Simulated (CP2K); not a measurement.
**GFN2-xTB run of C6H5NO (nitrosobenzene)**

What is the energy change on altering one bond length of C6H5NO (nitrosobenzene) at GFN2-xTB? 

Program for the calculation: CP2K 2026.2.

3 further runs of the same task are left out: 3 that didn't finish.

**1. The molecule**

C6H5NO has 13 atoms, charge 0, and is taken as a singlet. SMILES: `O=Nc1ccccc1`. The coordinates come from a GFN2-xTB relaxation. This is one conformer, not always the lowest.

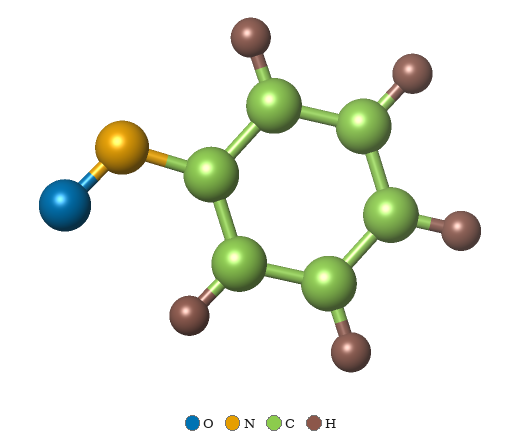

The structure, seen from a chosen angle (oxygen blue, nitrogen amber, carbon green, hydrogen brown).

**2. Energy and gradient at GFN2-xTB**

File calc.inp:

```
&GLOBAL
  PROJECT_NAME calc
  RUN_TYPE ENERGY_FORCE
  PRINT_LEVEL MEDIUM
&END GLOBAL

&FORCE_EVAL
  METHOD QUICKSTEP
  &DFT
    CHARGE 0
    MULTIPLICITY 1
    &QS
      METHOD XTB
      EPS_DEFAULT 1.0E-10
      &XTB
        GFN_TYPE TBLITE
        &TBLITE
          METHOD GFN2
        &END TBLITE
        CHECK_ATOMIC_CHARGES F
      &END XTB
    &END QS
    &POISSON
      PERIODIC NONE
      POISSON_SOLVER ANALYTIC
    &END POISSON
    # SCF settings
    &SCF
      SCF_GUESS ATOMIC
      EPS_SCF 1.0E-06
      MAX_SCF 150
      ADDED_MOS 8
      &DIAGONALIZATION
        ALGORITHM STANDARD
      &END DIAGONALIZATION
      &MIXING
        METHOD DIRECT_P_MIXING
        ALPHA 0.4
      &END MIXING
      &SMEAR ON
        METHOD FERMI_DIRAC
        ELECTRONIC_TEMPERATURE [K] 300
      &END SMEAR
    &END SCF
    &PRINT
      &MOMENTS
        PERIODIC F
        REFERENCE COM
        MAX_MOMENT 1
      &END MOMENTS
      &MO ON
        ENERGIES T
        OCCUPATION_NUMBERS T
        NDIGITS 6
        &EACH
          QS_SCF 0
        &END EACH
        ADD_LAST NUMERIC
      &END MO
      &HIRSHFELD OFF
      &END HIRSHFELD
    &END PRINT
  &END DFT
  &SUBSYS
    &CELL
      ABC [angstrom] 14.7 16.2 17
      PERIODIC NONE
    &END CELL
    &COORD
      O      0.509200    -1.941110     2.572890
      N     -0.147950    -0.941270     2.306530
      C     -0.056990    -0.418510     1.012860
      C     -0.790920     0.748680     0.776400
      C     -0.764490     1.330180    -0.474730
      C     -0.015450     0.753930    -1.492030
      C      0.712680    -0.407350    -1.263820
      C      0.697050    -0.995770    -0.017950
      H     -1.363560     1.172400     1.586370
      H     -1.324780     2.233420    -0.664810
      H      0.003180     1.211950    -2.470120
      H      1.290790    -0.846870    -2.063000
      H      1.251250    -1.899680     0.191410
    &END COORD
    &TOPOLOGY
      &CENTER_COORDINATES
      &END CENTER_COORDINATES
    &END TOPOLOGY
  &END SUBSYS
  &PRINT
    &FORCES ON
    &END FORCES
  &END PRINT
&END FORCE_EVAL
```

Command:

```sh
$ OMP_NUM_THREADS=1 cp2k.psmp -i calc.inp > calc.out 2>&1
```

The log of the run:

```text
CP2K| version string:                                       CP2K version 2026.2
[...]
 GLOBAL| Method name                                                        CP2K
[...]
 GLOBAL| Run type                                                   ENERGY_FORCE
[...]
                             - Atoms:                                         13
[...]
                             - Spherical basis functions:                     37
[...]
 Number of electrons:                                                         40
[...]
  *** SCF run converged in    20 steps ***
[...]
  Fermi energy:                                                -0.34799420379826
[...]
 TB_DIPOLE| Moment [Debye]         -0.69124828       2.42491357      -3.07087433
 TB_DIPOLE| Derivative [a.u.]       0.00000000       0.00000000       0.00000000
[...]
 ENERGY| Total FORCE_EVAL ( QS ) energy [hartree]            -22.262418163740794
 FORCES| Atomic forces [hartree/bohr]
 FORCES|   Atom     x               y               z               |f|
 FORCES|      1 -8.58858719E-05  4.89069380E-05 -7.41728915E-05   1.23571394E-04
 FORCES|      2  6.55957875E-05 -3.14337494E-05  2.23472091E-04   2.35012049E-04
 FORCES|      3  1.13077481E-04 -1.64071356E-04 -3.69075027E-04   4.19430927E-04
 FORCES|      4 -1.44775064E-04  8.24255898E-05  9.63828924E-06   1.66873287E-04
 FORCES|      5  8.35267895E-05  1.04712885E-04 -4.76442147E-05   1.42167099E-04
 FORCES|      6  2.28085276E-04 -6.44213094E-05 -4.36758726E-05   2.40999129E-04
 FORCES|      7 -8.03415826E-05  1.06959534E-04  1.18852763E-04   1.78944380E-04
 FORCES|      8 -1.18236055E-04  4.49054317E-05  2.24275844E-04   2.57479934E-04
 FORCES|      9  3.01239459E-05 -8.63719865E-06  5.18785194E-05   6.06088615E-05
 FORCES|     10 -2.54316589E-05 -9.37447865E-05 -2.32067042E-05   9.98669385E-05
 FORCES|     11 -1.11203854E-04 -2.82011036E-05  6.96651985E-05   1.34219370E-04
 FORCES|     12  4.57100325E-07 -1.69076982E-05 -6.47585363E-05   6.69309138E-05
 FORCES|     13  4.50077065E-05  1.95068233E-05 -7.52494579E-05   8.98258911E-05
[...]
```

Run time: 0.93 s. Hardware: 1 thread of Intel Xeon Platinum 8375C at 2.90GHz (Ice Lake), shared host; peak memory 0.19 GiB.

**3. The distorted shape**

File mol.inp:

```
&FORCE_EVAL
   METHOD Quickstep
   &DFT
      CHARGE 0
      MULTIPLICITY 1
      &QS
         METHOD XTB
         EPS_DEFAULT 1.0E-10
         &XTB
            GFN_TYPE TBLITE
            &TBLITE
               METHOD GFN2
            &END TBLITE
            CHECK_ATOMIC_CHARGES F
         &END XTB
      &END QS
      &POISSON
         PERIODIC NONE
         POISSON_SOLVER ANALYTIC
      &END POISSON
      &SCF
         SCF_GUESS ATOMIC
         EPS_SCF 1.0E-06
         MAX_SCF 150
         ADDED_MOS 8
         &DIAGONALIZATION
            ALGORITHM STANDARD
         &END DIAGONALIZATION
         &MIXING
            METHOD DIRECT_P_MIXING
            ALPHA 0.4
         &END MIXING
         &SMEAR ON
            METHOD FERMI_DIRAC
            ELECTRONIC_TEMPERATURE [K] 300
         &END SMEAR
      &END SCF
      &PRINT
         &MOMENTS
            PERIODIC F
            REFERENCE COM
            MAX_MOMENT 1
         &END MOMENTS
         &MO ON
            ENERGIES T
            OCCUPATION_NUMBERS T
            NDIGITS 6
            &EACH
               QS_SCF 0
            &END EACH
            ADD_LAST NUMERIC
         &END MO
         &HIRSHFELD OFF
         &END HIRSHFELD
      &END PRINT
   &END DFT
   &SUBSYS
      &CELL
         ABC [angstrom] 14.8 16.2 17
         PERIODIC NONE
      &END CELL
      &COORD
         O      0.393589    -1.853215     2.732711
         N     -0.263561    -0.853375     2.466351
         C     -0.172601    -0.330615     1.172681
         C     -0.906531     0.836575     0.936221
         C     -0.880101     1.418075    -0.314909
         C     -0.131061     0.841825    -1.332209
         C      0.597069    -0.319455    -1.103999
         C      0.581439    -0.907875     0.141871
         H     -1.479171     1.260295     1.746191
         H     -1.440391     2.321315    -0.504989
         H     -0.112431     1.299845    -2.310299
         H      1.290790    -0.846870    -2.063000
         H      1.135639    -1.811785     0.351231
      &END COORD
      &TOPOLOGY
         &CENTER_COORDINATES
         &END CENTER_COORDINATES
      &END TOPOLOGY
   &END SUBSYS
   &PRINT
      &FORCES ON
      &END FORCES
   &END PRINT
&END FORCE_EVAL

&GLOBAL
   PROJECT_NAME mol
   RUN_TYPE ENERGY_FORCE
   PRINT_LEVEL MEDIUM
&END GLOBAL
```

Command:

```sh
$ OMP_NUM_THREADS=1 cp2k.psmp mol.inp > mol.out
```

The log of the run:

```text
CP2K| version string:                                       CP2K version 2026.2
[...]
 GLOBAL| Method name                                                        CP2K
[...]
 GLOBAL| Run type                                                   ENERGY_FORCE
[...]
                             - Atoms:                                         13
[...]
                             - Spherical basis functions:                     37
[...]
 Number of electrons:                                                         40
[...]
  *** SCF run converged in    20 steps ***
[...]
  Fermi energy:                                                -0.34935324068745
[...]
 TB_DIPOLE| Moment [Debye]         -0.81942842       2.51587226      -2.88000023
 TB_DIPOLE| Derivative [a.u.]       0.00000000       0.00000000       0.00000000
[...]
 ENERGY| Total FORCE_EVAL ( QS ) energy [hartree]            -22.243999116392938
 FORCES| Atomic forces [hartree/bohr]
 FORCES|   Atom     x               y               z               |f|
 FORCES|      1 -4.17538461E-04  3.93175300E-04  6.42261683E-05   5.77105002E-04
 FORCES|      2  7.60029961E-04 -6.18347461E-04 -3.91094946E-04   1.05496653E-03
 FORCES|      3 -4.60363713E-04  7.48560191E-04 -6.83779923E-04   1.11347748E-03
 FORCES|      4 -3.49067851E-04  2.85281962E-04  1.85319359E-04   4.87419149E-04
 FORCES|      5  4.22802114E-04 -7.94678769E-04  8.05078017E-04   1.20765334E-03
 FORCES|      6  4.08534588E-03 -3.37767615E-03 -4.61939556E-03   7.03118500E-03
 FORCES|      7  3.19529654E-02 -2.44415328E-02 -4.37464837E-02   5.94317706E-02
 FORCES|      8  3.29393664E-03 -1.90972704E-03 -5.78691550E-03   6.92715432E-03
 FORCES|      9  3.90421138E-06  1.84476751E-05  6.61753554E-05   6.88094270E-05
 FORCES|     10  1.45501538E-04 -2.08465731E-04 -2.81246675E-04   3.79115221E-04
 FORCES|     11 -3.41243683E-04  2.64369164E-04  1.41679776E-04   4.54325285E-04
 FORCES|     12 -3.90483600E-02  2.97019972E-02  5.38672555E-02   7.28605810E-02
 FORCES|     13 -4.79120726E-05 -6.14035213E-05  3.79182100E-04   3.87098209E-04
[...]
```

It took 0.92 s on 1 thread of Intel Xeon Platinum 8375C at 2.90GHz (Ice Lake), shared host; peak memory 0.19 GiB.

**4. Outcome**

At GFN2-xTB:

| quantity | value |
| --- | --- |
| first shape: total energy | -22.26242 Eh |
| first shape: dipole moment (from atomic charges alone) | 3.97 D |
| first shape: HOMO energy | -9.80 eV |
| first shape: LUMO energy | -9.14 eV |
| first shape: HOMO–LUMO gap | 0.65 eV |
| first shape: largest force on an atom | 0.022 eV/Å |
| distorted shape: total energy | -22.24400 Eh |
| distorted shape: dipole moment (from atomic charges alone) | 3.91 D |
| distorted shape: HOMO energy | -9.84 eV |
| distorted shape: LUMO energy | -9.17 eV |
| distorted shape: HOMO–LUMO gap | 0.66 eV |
| distorted shape: largest force on an atom | 3.747 eV/Å |
| energy change with the C7–H12 bond stretched from 1.080 to 1.296 Å | 0.501 eV |

In words: With the C7–H12 bond stretched from 1.080 to 1.296 Å the energy rises by 0.50 eV (11.6 kcal/mol). The dipole (first shape) comes from point charges on the atoms alone, without atomic dipoles, so it is partial. The dipole (distorted shape) comes from point charges on the atoms alone, without atomic dipoles, so it is partial.
